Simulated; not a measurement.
# C₂HBCl₂: an energy map over angle Cl1–B2–C3 and angle H6–C3–C4, part 2 of 2

A grid of calculations on C2HBCl2, SMILES ClB1C=C1Cl, to see where the energy is lowest and how it rises around there.

RKS r2SCAN-D4/def2-SVP. Earlier steps stand in the parts before.

### Step 7. Energy over the grid

225 points were computed. Energies in kcal/mol, from the relaxed molecule at the same level:

```tsv
angle H6–C3–C4 (°) ↓, angle Cl1–B2–C3 (°) →	106.5	111.7	116.9	122.0	127.2	132.4	137.6	142.7	147.9	153.1	158.3	163.5	168.6	173.8	179.0
174.6	40.9	33.9	28.2	23.6	19.9	17.0	14.9	13.6	12.8	12.8	13.4	14.7	16.6	19.4	22.9
169.6	38.6	31.5	25.6	21.0	17.1	14.1	11.9	10.5	9.7	9.6	10.1	11.4	13.3	16.0	19.6
164.6	36.7	29.4	23.4	18.6	14.7	11.6	9.3	7.8	6.9	6.7	7.3	8.5	10.4	13.2	16.7
159.6	35.1	27.7	21.6	16.6	12.6	9.4	7.0	5.5	4.6	4.4	4.9	6.1	8.1	10.8	14.4
154.6	33.9	26.3	20.1	15.0	10.9	7.6	5.2	3.6	2.7	2.5	3.0	4.3	6.2	9.0	12.7
149.6	33.0	25.4	19.0	13.9	9.6	6.3	3.9	2.3	1.3	1.1	1.7	2.9	4.9	7.8	11.5
144.6	32.6	24.8	18.3	13.1	8.8	5.5	3.0	1.4	0.5	0.3	0.9	2.2	4.2	7.1	10.9
139.6	32.6	24.6	18.1	12.8	8.5	5.2	2.7	1.1	0.2	0.0	0.6	2.0	4.1	7.1	10.9
134.6	32.9	24.9	18.3	13.0	8.7	5.4	2.9	1.3	0.4	0.3	1.0	2.4	4.6	7.6	11.5
129.6	33.7	25.7	19.0	13.7	9.4	6.1	3.7	2.1	1.3	1.2	2.0	3.4	5.7	8.8	12.8
124.6	35.0	26.9	20.3	15.0	10.7	7.4	5.0	3.5	2.7	2.8	3.5	5.1	7.4	10.6	14.7
119.6	36.8	28.6	22.0	16.7	12.5	9.2	6.9	5.5	4.8	4.9	5.8	7.4	9.8	13.1	17.3
114.6	39.0	30.8	24.2	19.0	14.8	11.7	9.4	8.1	7.5	7.6	8.6	10.3	12.8	16.2	20.5
109.6	41.7	33.6	27.1	21.9	17.8	14.7	12.6	11.3	10.8	11.1	12.1	13.9	16.5	20.0	24.4
104.6	44.9	36.9	30.4	25.4	21.4	18.4	16.3	15.1	14.7	15.1	16.3	18.2	20.9	24.4	28.9
```

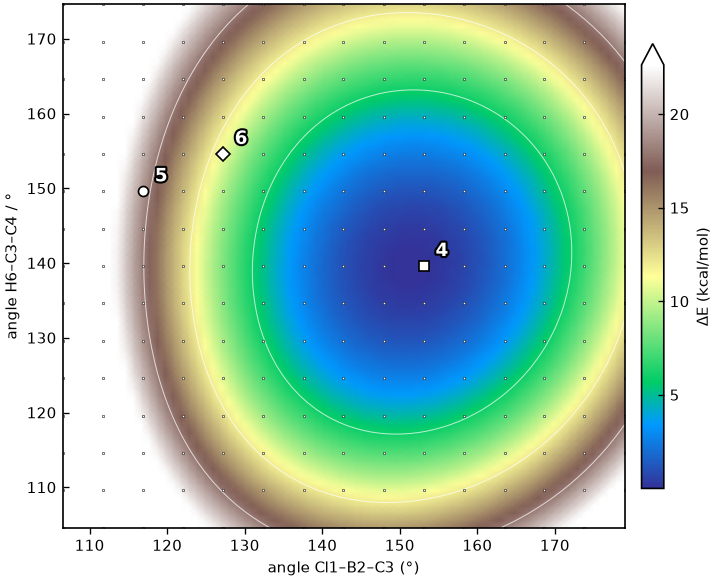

The map; numbers mark the steps of this session that print a point's run. The picture shows a smooth colour map, dots at the grid points, one colour for all values above the top of the scale. Between grid points the surface is interpolated.

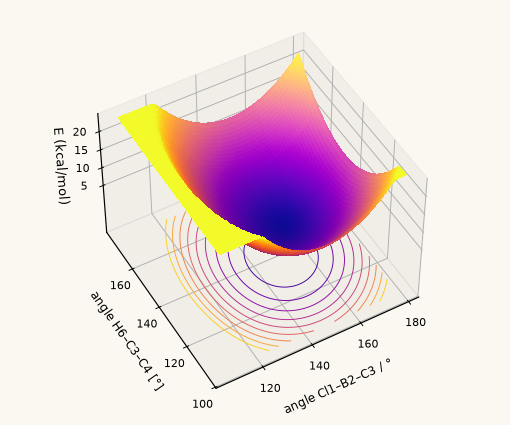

The same map in relief. In the figure: a relief with its contours projected below, the highest walls cut off. Between grid points the surface is interpolated.

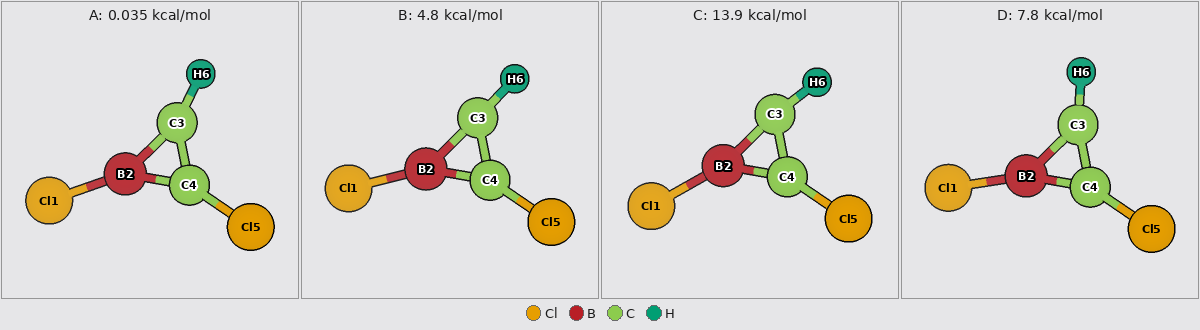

Structures on the grid, at one scale: A at angle Cl1–B2–C3 = 153.1°, angle H6–C3–C4 = 139.6°; B at angle Cl1–B2–C3 = 147.9°, angle H6–C3–C4 = 119.6°; C at angle Cl1–B2–C3 = 163.5°, angle H6–C3–C4 = 109.6°; D at angle Cl1–B2–C3 = 142.7°, angle H6–C3–C4 = 164.6°.

On the same grid, dipole moment (D):

```tsv
angle H6–C3–C4 (°) ↓, angle Cl1–B2–C3 (°) →	106.5	111.7	116.9	122.0	127.2	132.4	137.6	142.7	147.9	153.1	158.3	163.5	168.6	173.8	179.0
174.6	0.96	1.00	1.04	1.08	1.13	1.17	1.22	1.26	1.30	1.35	1.39	1.43	1.47	1.52	1.56
169.6	1.00	1.03	1.06	1.10	1.14	1.18	1.23	1.27	1.31	1.35	1.40	1.44	1.48	1.52	1.56
164.6	1.02	1.05	1.08	1.11	1.15	1.19	1.23	1.27	1.31	1.35	1.40	1.44	1.48	1.52	1.56
159.6	1.04	1.06	1.09	1.12	1.16	1.20	1.23	1.27	1.31	1.35	1.39	1.43	1.47	1.51	1.55
154.6	1.05	1.07	1.10	1.13	1.16	1.20	1.23	1.27	1.31	1.34	1.38	1.42	1.46	1.50	1.54
149.6	1.06	1.08	1.11	1.13	1.16	1.20	1.23	1.26	1.30	1.33	1.37	1.41	1.45	1.49	1.53
144.6	1.07	1.09	1.11	1.14	1.16	1.19	1.22	1.25	1.29	1.32	1.36	1.39	1.43	1.47	1.50
139.6	1.08	1.10	1.12	1.14	1.16	1.19	1.21	1.24	1.27	1.30	1.34	1.37	1.41	1.44	1.48
134.6	1.09	1.10	1.12	1.14	1.16	1.18	1.20	1.23	1.25	1.28	1.31	1.34	1.38	1.41	1.45
129.6	1.10	1.11	1.12	1.14	1.15	1.17	1.19	1.21	1.23	1.26	1.29	1.32	1.35	1.38	1.41
124.6	1.11	1.12	1.13	1.14	1.15	1.16	1.18	1.19	1.21	1.23	1.26	1.28	1.31	1.34	1.37
119.6	1.13	1.13	1.14	1.14	1.15	1.15	1.16	1.17	1.19	1.20	1.22	1.25	1.27	1.30	1.33
114.6	1.14	1.14	1.14	1.14	1.14	1.15	1.15	1.15	1.16	1.17	1.19	1.21	1.23	1.25	1.28
109.6	1.17	1.16	1.16	1.15	1.14	1.14	1.14	1.13	1.14	1.14	1.15	1.16	1.18	1.20	1.22
104.6	1.19	1.18	1.17	1.16	1.15	1.14	1.12	1.12	1.11	1.11	1.11	1.12	1.13	1.14	1.16
```

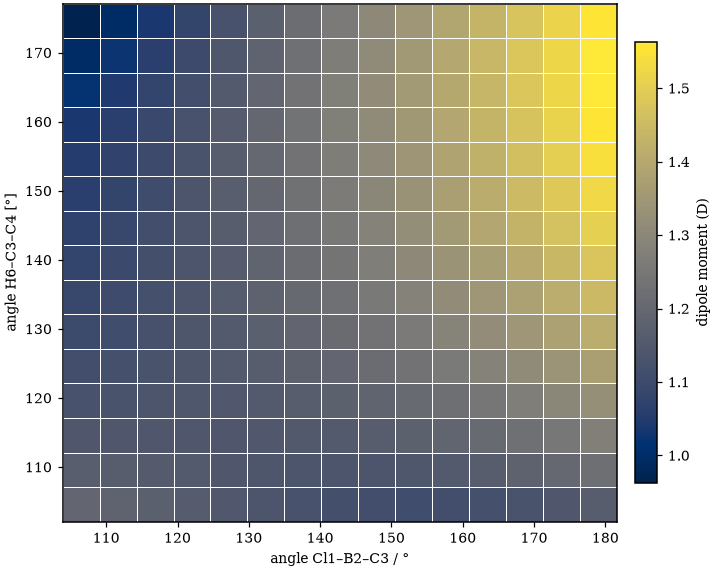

The dipole moment over the grid. The picture shows one coloured cell a grid point.

### Step 8. What came out

What follows sums up all 2 parts.

| quantity | value |
| --- | --- |
| lowest point | angle Cl1–B2–C3 = 153.1°, angle H6–C3–C4 = 139.6°, 0.035 kcal/mol |
| highest computed point | angle Cl1–B2–C3 = 106.5°, angle H6–C3–C4 = 104.6°, 44.9 kcal/mol above the lowest |
| dipole moment (D) | 0.96 at angle Cl1–B2–C3 = 106.5°, angle H6–C3–C4 = 174.6° to 1.56 at angle Cl1–B2–C3 = 179.0°, angle H6–C3–C4 = 169.6°; 1.30 at the lowest point |
| time for the whole task | 33 min on 1 thread, shared host |

The lowest computed point is at angle Cl1–B2–C3 = 153.1°, angle H6–C3–C4 = 139.6°, 0.035 kcal/mol from the relaxed molecule at the same level. The grid shows no well of another kind. The highest computed point, angle Cl1–B2–C3 = 106.5°, angle H6–C3–C4 = 104.6°, lies 44.9 kcal/mol above the lowest. Round the minimum the two coordinates are nearly uncoupled.

Hardware for the timed run behind this: one thread of Arm Neoverse N1. The machine was shared, and the program was a development build.
